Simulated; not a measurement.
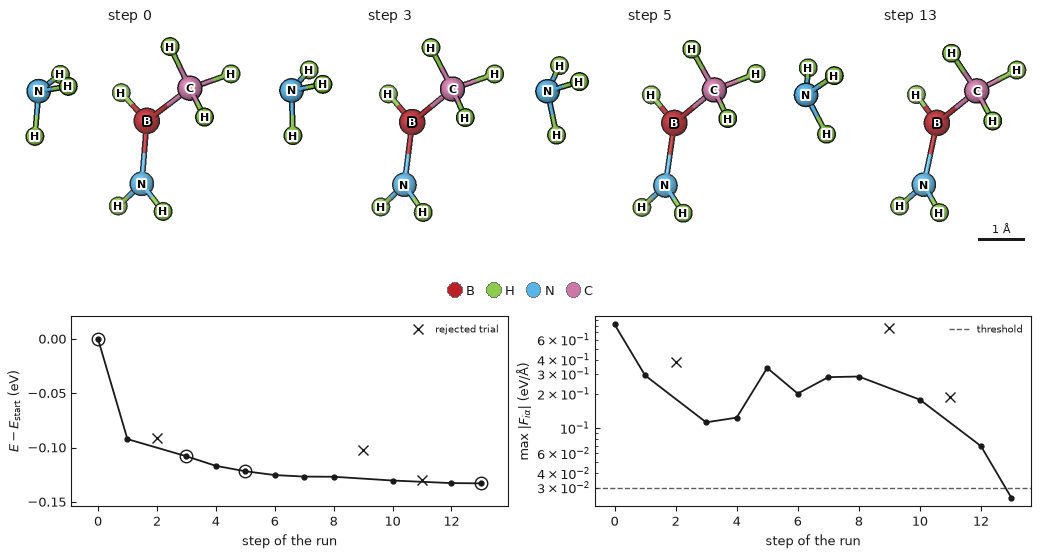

Frames of a relaxation of CH$_{9}$BN$_{2}$, marked on the history of the run. The picture is a ball-and-stick view, seen from a free direction.

The run was meant to prepare an end point of a later path (reaction) calculation, from a guessed geometry; whether the relaxed structure still is that end point isn't judged here.

The calculation used an electronic-structure code, RKS PBE0/def2-SVP.

Input file:
```yaml
crystal:
  periodic: [false, false, false]
  atoms:
    - { symbol: B, position_ang: [0.017783, -0.186264, -0.0614] }
    - { symbol: H, position_ang: [-0.009735, -0.517243, 1.092741] }
    - { symbol: "N", position_ang: [1.266889, -0.163343, -0.687875] }
    - { symbol: H, position_ang: [2.128164, -0.412141, -0.219573] }
    - { symbol: H, position_ang: [1.385608, 0.063794, -1.667036] }
    - { symbol: C, position_ang: [-1.320678, 0.043624, -0.863728] }
    - { symbol: H, position_ang: [-1.796765, -0.940006, -1.028769] }
    - { symbol: H, position_ang: [-2.056773, 0.642897, -0.305295] }
    - { symbol: H, position_ang: [-1.174078, 0.506419, -1.853284] }
    - { symbol: "N", position_ang: [0.062537, 2.236786, 1.259131] }
    - { symbol: H, position_ang: [1.003577, 2.160516, 0.876537] }
    - { symbol: H, position_ang: [-0.543247, 2.448786, 0.468345] }
    - { symbol: H, position_ang: [-0.184782, 1.278875, 1.566806] }
basis:
  gaussian: { orbitals: def2-SVP }
hamiltonian:
  xc: pbe0
relax:
  f_tol: 0.03
  max_steps: 50
output:
  orbitals: {}
```

Command:
```bash
dft run input.yaml --threads 2 --pin off --max-ram 3072MiB --backend cpu --events-out ev --progress --plain --runs-dir out
```

Question: What happens along the run?

Answer: After 10 accepted moves (13 points after the start) the energy has fallen by 0.133 eV. The largest force component goes from 0.82 to 0.024 eV/Å. The line search rejected the trial steps at points 2, 9, 11 of the run, counted from 0. The atom that moves furthest after the best rigid fit is H13 (0.75 Å). Largest moves by element: H 0.75 Å, N 0.32 Å, B 0.25 Å, C 0.17 Å. Some distances before and after: N10–H13 1.036 → 1.019 Å, B1–H2 1.201 → 1.215 Å. Among the angles between lasting bonds that change: B1–C6–H8 112.9° → 110.3°. From step 0 to 3: H13 moves most (0.29 Å), energy −0.108 eV. From step 3 to 5: H13 moves most (0.24 Å), energy −0.014 eV. From step 5 to 13: H13 moves most (0.25 Å), energy −0.011 eV.

| step | E − E(0), eV | largest force component, eV/Å | note |
| --- | --- | --- | --- |
| 0 | 0.0000 | 0.8192 |  |
| 1 | -0.0922 | 0.2913 |  |
| 2 | -0.0911 | 0.3798 | rejected |
| 3 | -0.1080 | 0.1125 |  |
| 4 | -0.1168 | 0.1237 |  |
| 5 | -0.1218 | 0.3391 |  |
| 6 | -0.1253 | 0.2016 |  |
| 7 | -0.1267 | 0.2812 |  |
| 8 | -0.1269 | 0.2849 |  |
| 9 | -0.1023 | 0.7590 | rejected |
| 10 | -0.1303 | 0.1783 |  |
| 11 | -0.1302 | 0.1871 | rejected |
| 12 | -0.1327 | 0.0696 |  |
| 13 | -0.1329 | 0.0244 |  |

Run time: a run of the PBE0/def2-SVP relaxation behind this (13 atoms in its input) took 70 s on 2 threads of Intel Xeon Platinum 8259CL (Skylake/Cascade Lake), with a peak memory of 0.22 GiB. The host was shared, so the time is rough. The program was a development build.
